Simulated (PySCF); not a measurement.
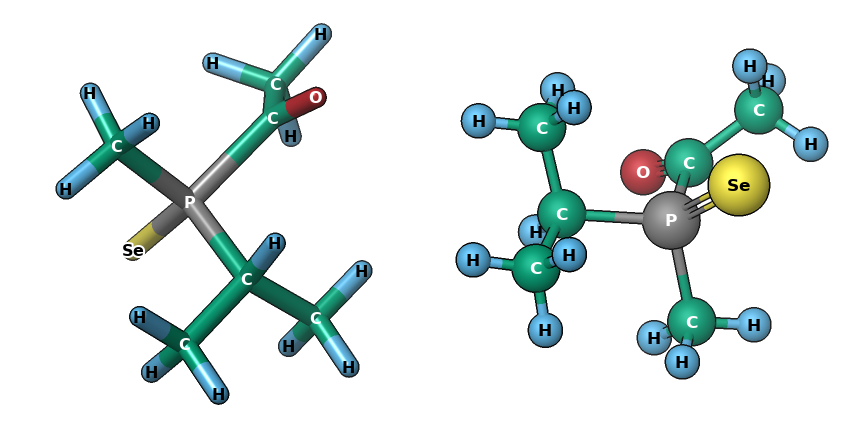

The same structure drawn twice, from different directions.

Computed geometry: GFN2-xTB optimisation. No frequency run is at hand to confirm it as a minimum.

Question: What is the molecular formula?

Answer: C₆H₁₃OPSe, 22 atoms: 6 carbon, 13 hydrogen, 1 oxygen, 1 phosphorus and 1 selenium.

Question: Give a SMILES string for it.

Answer: CC(=O)[P@@](C)(=[Se])C(C)C

Question: Which point group does it belong to?

Answer: C1.

More results for the same structure follow; atom numbers are the same in all pictures, views and colours differ.

**Geometry**

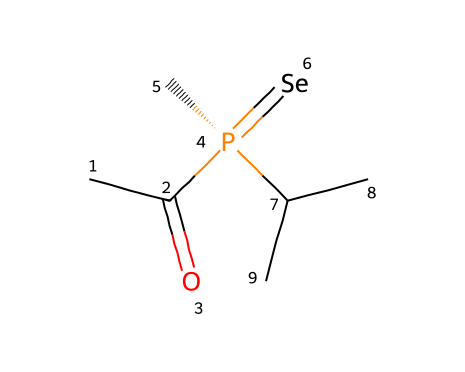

Skeletal drawing with numbered atoms; wedges and dashes mark any stereocentres. The configuration is that of a computed structure (GFN2-xTB).

Question: What are the Cahn–Ingold–Prelog descriptors?

Answer: P4: S.

**Electronic properties**

No frequency run is at hand to confirm it as a minimum. Properties computed with PBE0/pcSseg-1, gas phase (PySCF 2.14.0).

Question: Estimate the LUMO energy (Kohn–Sham orbital).

Answer: −1.56 eV.

Question: Estimate the HOMO energy (Kohn–Sham orbital).

Answer: −6.08 eV.

Question: What is the dipole moment?

Answer: 2.09 D.

**Bond orders**

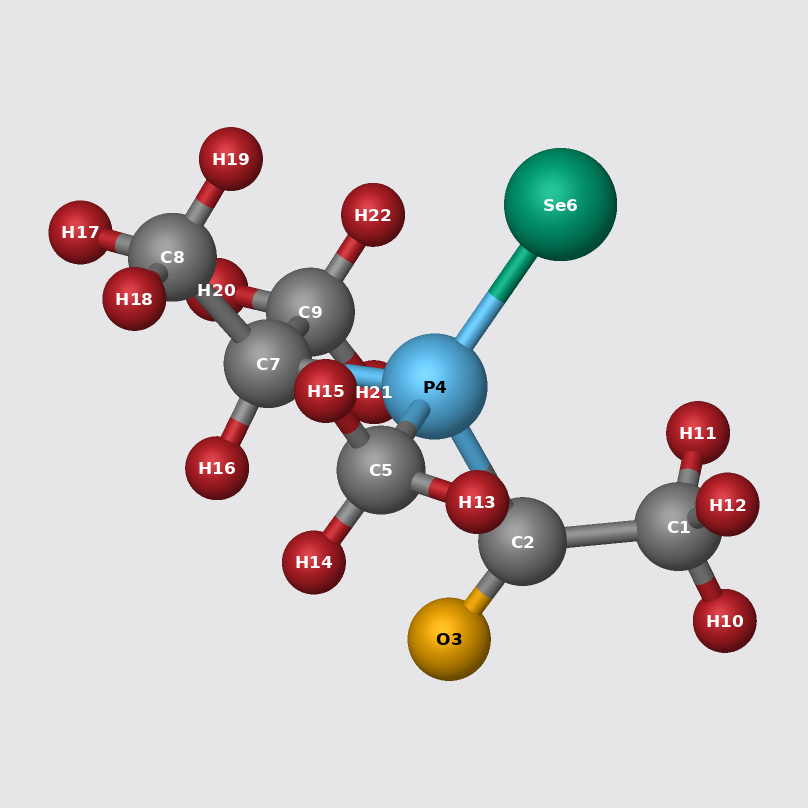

Every bond is drawn as one stick. No frequency run is at hand to confirm it as a minimum. Method: PBE0/pcSseg-1 (PySCF 2.14.0).

Question: Which bond between heavy atoms has the highest Mayer bond order?

Answer: C2–O3, 1.97, at a length of 1.200 Å.

List the Mayer bond orders of C1–C2, C2–O3, C2–P4, P4–C5, P4–Se6, P4–C7, C7–C8, C7–C9 (bonds between heavy atoms, one of each equivalent set).

```
  bond  Mayer order  length (Å)
 C1–C2         1.02       1.483
 C2–O3         1.97       1.200
 C2–P4         0.73       1.894
 P4–C5         0.97       1.835
P4–Se6         1.54       2.095
 P4–C7         0.88       1.861
 C7–C8         1.03       1.521
 C7–C9         1.02       1.523
```

**Charges**

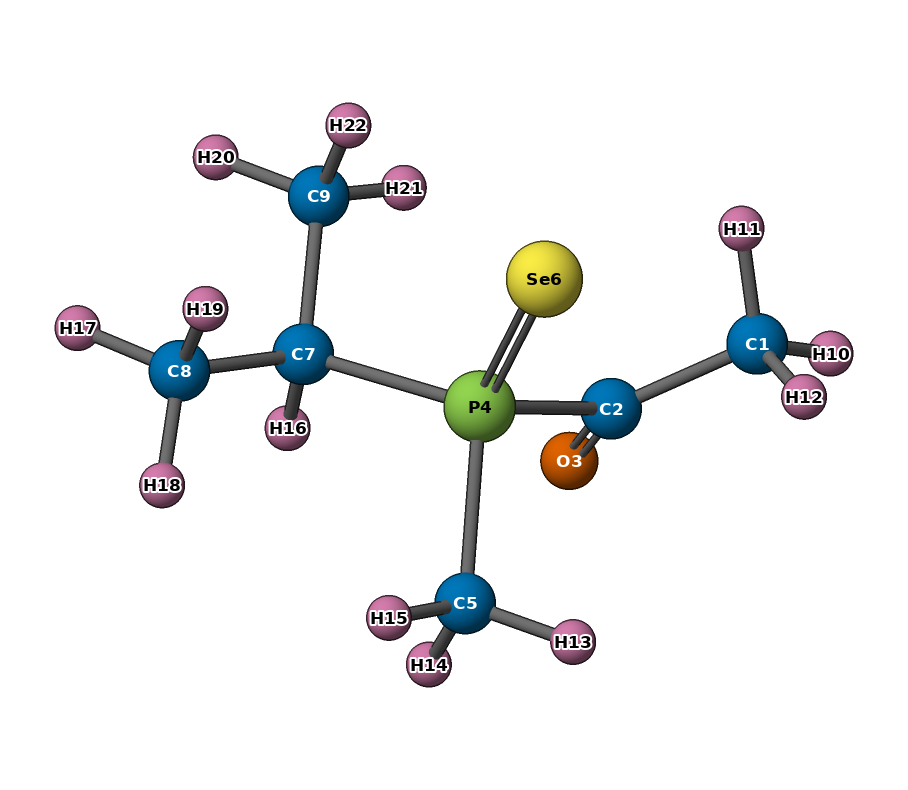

The questions are on Mulliken charges. No frequency run is at hand to confirm it as a minimum. Method: PBE0/pcSseg-1, gas phase (PySCF 2.14.0).

Give the Mulliken charges atom by atom.

```
atom  value (e)
  C1      −0.22
  C2       0.03
  O3      −0.33
  P4       0.35
  C5      −0.39
 Se6      −0.42
  C7      −0.50
  C8      −0.21
  C9      −0.21
 H10       0.14
 H11       0.17
 H12       0.16
 H13       0.16
 H14       0.15
 H15       0.17
 H16       0.16
 H17       0.13
 H18       0.12
 H19       0.13
 H20       0.13
 H21       0.13
 H22       0.13
```

Mulliken values depend strongly on the basis set and can even reverse the polarity of a bond. The geometry is semi-empirical. Around P, Se such bond lengths and angles can be off by a tenth of an ångström or more and by several degrees, and values that hang on the shape move with them.

Cost: the PBE0/pcSseg-1 NMR shielding run behind this (22 atoms in its input) needed 3.1 min of wall time on one thread of Intel Xeon at 2.5 GHz, with a peak memory of 1.2 GiB. The host was shared, so the time is rough.
